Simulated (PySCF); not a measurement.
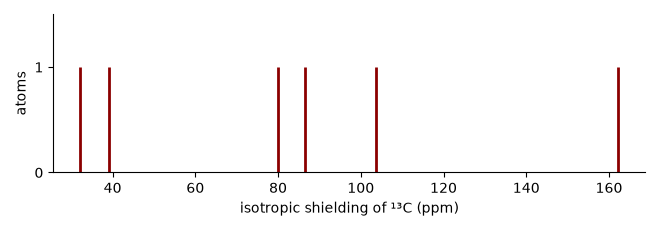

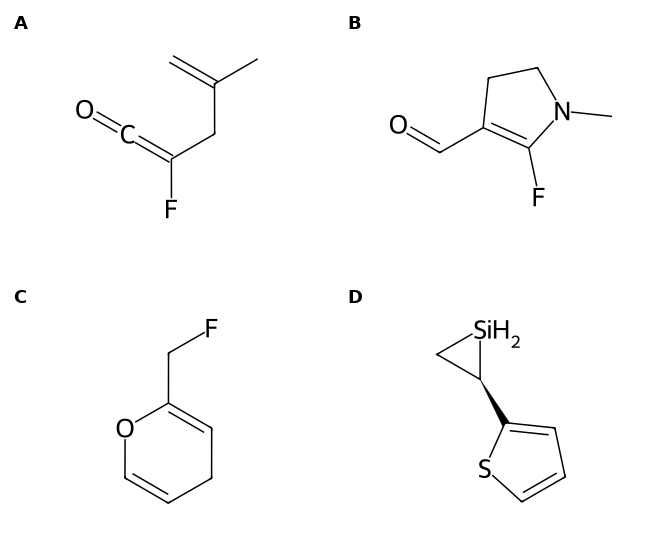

The sticks are computed shieldings of one of the molecules, for one fixed geometry (GFN2-xTB) with near-equal lines merged to their mean. Low shielding means a high chemical shift. Method: GIAO PBE0/pcSseg-1 NMR shielding, non-relativistic, gas phase (PySCF 2.14.0).

**Which molecule gives this pattern?**

C, `FCC1=CCC=CO1`. Its 6 C atoms give lines at 32.1, 39.0, 79.9, 86.5, 103.6, 162.3 ppm.

The geometry is semi-empirical. Around Si such bond lengths and angles can be off by a tenth of an ångström or more and by several degrees, and values that hang on the shape move with them.

Timing: 4 timed runs behind this (PBE0/pcSseg-1 NMR shielding; inputs of 15 to 17 atoms) took 21 to 30 s of wall time each, on one thread of Arm Neoverse V2. The hosts were shared with other jobs.
